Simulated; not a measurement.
# What relaxation does to amorphous 71Al₂O₃–29TiO₂ (mol %)

Amorphous 71Al₂O₃–29TiO₂ (mol %) at 3.32 g/cm³. 137 atoms were held at 4000 K as a melt, then quenched to 300 K at 1000 K/ps, with the pair potential of Pedone and co-workers (2006). After that the atoms were relaxed with r²SCAN in the fixed cell. At this density r²SCAN finds a pressure of 2.9 GPa: the cell would rather grow. The plots compare the cell that the potential left with the relaxed one, as smoothed shares.

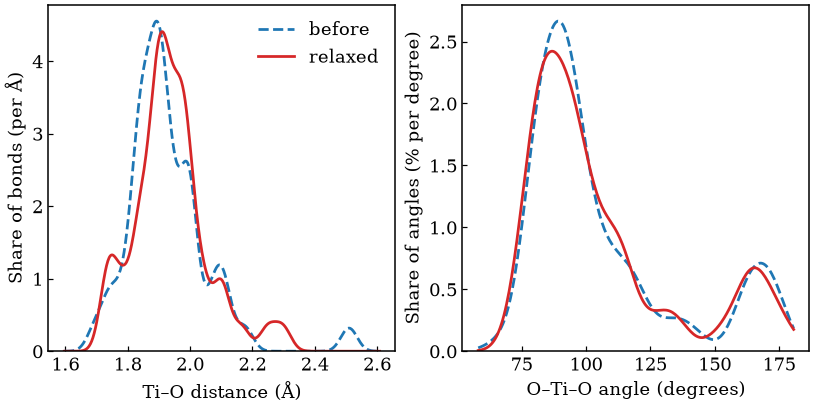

The mean Ti–O bond goes from 1.928 to 1.939 Å. The O–Ti–O angles average 105.9° before and 105.8° after, with standard deviations of 28.9° and 28.8°. The relaxation frees 68 meV per atom; the start was a snapshot at 300 K, so about 39 meV of it is heat, and part of the first spread is thermal motion. No Ti atom changes its number of O neighbours.

Unless a measurement is named, the values are calculated.

Measured cost of the runs behind these results (r2SCAN, Ti9Al44O84, 137 atoms, k-mesh 1×1×1, cutoff 500 eV), all on 4 threads of Intel Xeon 6975P-C (Granite Rapids), shared host:

| run | wall time |
| --- | --- |
| SCF | 30 s |
| relaxation of atoms | 4.2 min |
